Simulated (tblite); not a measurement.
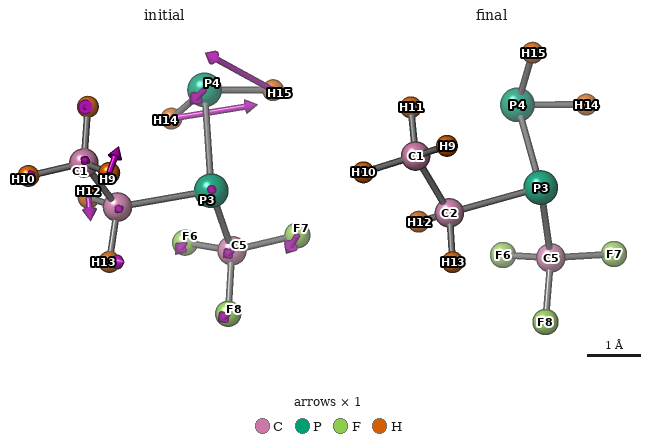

The structure of C3H7F3P2 before (left) and after (right) a relaxation, at one scale. The purple arrows give the displacements, at their true length.

The picture is a ball-and-stick view, seen from a free direction.

All numbers below come from GFN2-xTB geometry optimisation, gas phase (tblite 0.8.0). 

**Summarise the run.**

H15 moves most after the best rigid fit: 1.87 Å. Largest moves by element: H 1.87 Å, F 0.56 Å, P 0.53 Å, C 0.28 Å. Some distances before and after: P3–P4 2.289 → 2.171 Å, P3–C5 1.772 → 1.882 Å, C2–P3 1.822 → 1.862 Å, P4–H14 1.423 → 1.397 Å. Among the angles between lasting bonds that change: P3–P4–H15 99.0° → 91.8°, F6–C5–F7 113.0° → 106.4°, P3–C5–F8 104.7° → 111.2°. Among other motions, groups turn about P3–P4 by about 105°. After 105 geometry steps the energy has fallen by 18.8 kcal/mol. Cost: 0.75 s on 1 thread of Arm Neoverse V1, with other jobs on the host.
